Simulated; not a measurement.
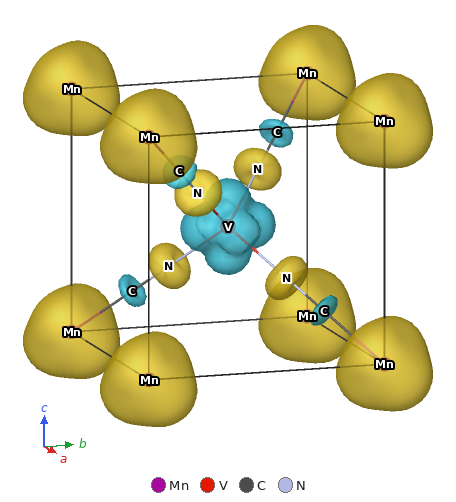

MnVC$_{4}$N$_{4}$. Isosurfaces of the magnetisation density (up minus down) at +0.08 (yellow) and −0.08 e/Å³ (cyan), seen slightly off an axis. Sticks mark near contacts.

Space group P-43m; a structure generated by program, which may or may not match a known phase; spin-polarised.

These are results of DFT PBE, scalar-relativistic, plane waves, PAW, not measurements.

The density is the valence pseudo-density of a PAW calculation; it isn't the true density close to the nuclei.

```
CELL_PARAMETERS angstrom
5.77551 0.00000 0.00000
0.00000 5.77551 0.00000
0.00000 0.00000 5.77551
ATOMIC_POSITIONS crystal
Mn 0.00000 0.00000 0.00000
V 0.50000 0.50000 0.50000
C 0.19222 0.19222 0.19222
C 0.19222 0.80778 0.80778
C 0.80778 0.19222 0.80778
C 0.80778 0.80778 0.19222
N 0.31147 0.31147 0.31147
N 0.31147 0.68853 0.68853
N 0.68853 0.31147 0.68853
N 0.68853 0.68853 0.31147
```

Which atoms carry the moments, and with what signs?

Answer. The largest spin moments sit on Mn: +2.4 μB; V: −1.0 μB in one cell of 10 atoms, with smaller moments on other sites: N (up to +0.07 μB): ferrimagnetic (opposed moments on unlike sites) in this solution. The cell of the calculation (10 atoms) carries 2.0 μB of net spin moment.

The PBE cell relaxation behind this (10 atoms in its input) took 88 s of wall time on one thread of AMD EPYC 9R14 (Zen 4), with a peak memory of 0.81 GiB. The command was `dft run input.yaml --threads 1 --pin off --max-ram 2560MiB --backend cpu --events-out ev --progress --plain --runs-dir out`. The host was shared, so the time is rough. The program was a development build.
